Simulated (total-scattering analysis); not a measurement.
# Which pairs make the peaks of G(r)? The case of amorphous SiC

Amorphous SiC at 300 K, in a periodic box of 600 atoms; classical molecular dynamics, Vashishta potential (Vashishta, Kalia, Nakano and Rino, J. Appl. Phys. 101, 103515 (2007)). The density is 2.90 g/cm³, the mean pressure −2.3 GPa at fixed volume. All curves are averages over 8.0 ps. How it was made: 600 atoms placed at random at 2.9 g/cm³, melted at 5000 K for 8 ps, cooled at 100 K/ps. So fast a quench leaves no time for crystals.

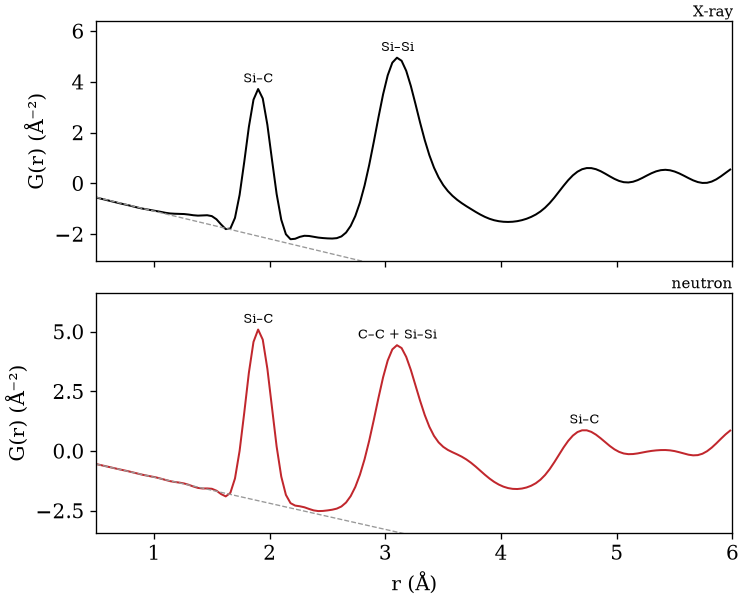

In the X-ray curve the peak at 1.90 Å comes mainly from Si–C pairs and that at 3.10 Å from Si–Si pairs. In the neutron curve the peak at 1.90 Å comes mainly from Si–C pairs, that at 3.10 Å from C–C and Si–Si pairs together and that at 4.72 Å from Si–C pairs. X-rays bring out Si–Si (49 % of their weight at Q = 0, 15 % for neutrons), neutrons C–C (38 % against 9 %). At small r no two atoms meet, and G(r) follows −4πρ₀r (dashed) with ρ₀ = 0.0871 atoms per Å³. Measured curves are checked by that slope. The curves include the broadening of a measurement up to Q = 25 Å⁻¹ with a Lorch window.

Unless a measurement is named, the values are calculated.

Cost of the run (LAMMPS, dynamics of 69137 steps in all, SiC, 600 atoms): 2.9 min of wall time on 1 thread of Intel Xeon 6975P-C (Granite Rapids), shared host.
